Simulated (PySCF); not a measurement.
## H2: geometry relaxation

- system: H2
- method: RKS PBE0-D4/def2-TZVP, density fitting (PySCF 2.14.0)

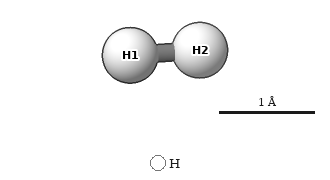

The input geometry (ball-and-stick view, seen at a tilt; atoms are numbered from 1 in the order of the input). Bond lengths as drawn: H–H 0.75 Å.

Input file
```python
import json, numpy as np
from pyscf import gto, scf, dft, mp, cc
EV, BOHR = 27.211386245988, 0.529177210903
mol = gto.M(atom="""
H 2.299182 1.609048 0.213358
H 2.018724 2.189073 -0.163089
""", basis="def2-tzvp", charge=0, spin=0, max_memory=8670, verbose=0)
def mean_field(mol, dm=None):
    mf = dft.RKS(mol, xc="pbe0").density_fit()
    mf.conv_tol = 1e-9; mf.grids.level = 4
    mf.kernel(dm0=dm)
    if not mf.converged: mf = mf.newton().run(mf.mo_coeff, mf.mo_occ)
    assert mf.converged
    return mf
def d4(mol):
    from pyscf.dispersion.dftd4 import DFTD4Dispersion
    real = gto.M(atom=[(mol.atom_pure_symbol(i), mol.atom_coord(i)) for i in range(2)], unit='B', charge=mol.charge, spin=None, basis='def2-svp', verbose=0)
    r = DFTD4Dispersion(real, xc="pbe0", atm=True).get_dispersion(grad=True); return r["energy"], r["gradient"]
def energy_and_gradient(mol, dm=None):
    mf = mean_field(mol, dm); e, g = d4(mol)
    return mf, (mf.e_tot + e) * EV, (mf.nuc_grad_method().kernel()[:2] + g) * EV / BOHR
out = {}
# rational-function steps on a BFGS-updated Hessian; the first Hessian (eV/A^2) comes from GFN2-xTB
H = np.load("h0.npy"); x = mol.atom_coords(unit="A").ravel(); dm = old = None; trust = 0.2; steps = []
for it in range(90):
    mol.set_geom_(x.reshape(-1, 3), unit="A"); mf, e, g = energy_and_gradient(mol, dm); g = g.ravel(); dm = mf.make_rdm1()
    print(f"relax step {it + 1}: E = {e:.6f} eV, largest force component {abs(g).max():.4f} eV/A", flush=True); steps.append([e, x.reshape(-1, 3).tolist(), (-g).reshape(-1, 3).tolist()])
    if abs(g).max() < 0.008: out['converged'] = True; break
    if old is not None:
        s, z = x - old[0], g - old[1]
        if s @ z > 1e-8: H = H + np.outer(z, z) / (s @ z) - np.outer(H @ s, H @ s) / (s @ H @ s)
        trust = max(0.03, trust / 2) if e > old[2] + 1e-4 else min(0.35, trust * 1.3)
    w, V = np.linalg.eigh(H); w = np.maximum(abs(w), 0.08); f = V.T @ g; M = np.diag(np.append(w, 0.0)); M[-1, :-1] = M[:-1, -1] = f
    dx = V @ (-f / (w - np.linalg.eigvalsh(M)[0])); big = np.linalg.norm(dx.reshape(-1, 3), axis=1).max(); dx *= min(1, trust / big)
    old = (x, g, e); x = x + dx
out.update(energy=e, forces=steps[-1][2], positions=steps[-1][1], steps=steps)
out['s2'] = mf.spin_square()[0]; out['nelec'] = mol.nelec
print(f"Total energy {out['energy']:.6f} eV, <S^2> {out['s2']:.4f}")
json.dump(out, open("out.json", "w"), default=float)
```

Launched with:
```bash
OMP_NUM_THREADS=4 python run.py
```

What the program printed
```
relax step 1: E = -31.790799 eV, largest force component 0.0044 eV/A
Total energy -31.790799 eV, <S^2> 0.0000
```

Key numbers

```csv
quantity,value
outcome,converged
total energy,−31.7908 eV
largest force (length of the vector),0.006 eV/Å
hardware,"4 threads of Intel Xeon @ 2.50GHz, 180 GiB of memory available, shared host"
wall time,2.3 s (CPU time 2.9 s)
peak memory,0.16 GiB
```
